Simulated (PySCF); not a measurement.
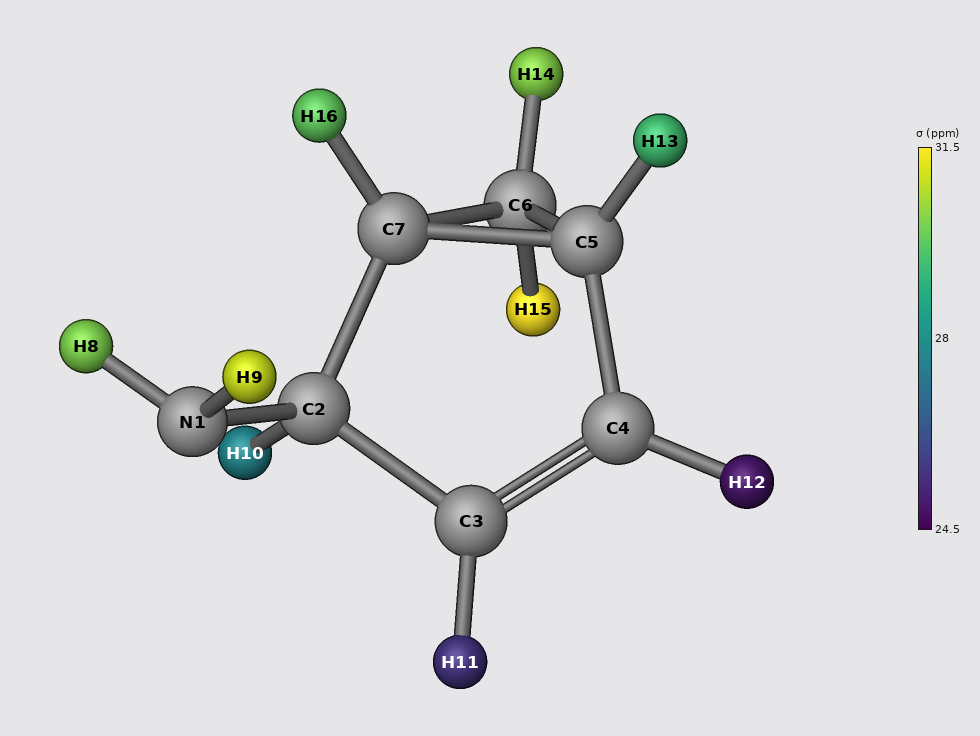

Atoms are coloured by their isotropic NMR shieldings (H only, the others grey). Computed geometry: PBE0-D3(BJ)/def2-SVP optimisation. No frequency run is at hand to confirm it as a minimum. Properties computed with GIAO PBE0/pcSseg-1 NMR shielding, non-relativistic, IEF-PCM dichloromethane (PySCF 2.14.0).

Give the isotropic NMR shieldings of the H atoms atom by atom.

```json
{"atom": "H8", "σ (ppm)": "30.13"}
{"atom": "H9", "σ (ppm)": "30.98"}
{"atom": "H10", "σ (ppm)": "27.72"}
{"atom": "H11", "σ (ppm)": "25.58"}
{"atom": "H12", "σ (ppm)": "24.92"}
{"atom": "H13", "σ (ppm)": "29.37"}
{"atom": "H14", "σ (ppm)": "30.23"}
{"atom": "H15", "σ (ppm)": "31.48"}
{"atom": "H16", "σ (ppm)": "29.81"}
```

Time and hardware: the PBE0/pcSseg-1 NMR shielding run behind this (16 atoms in its input) needed 49 s of wall time on one thread (processor not recorded).
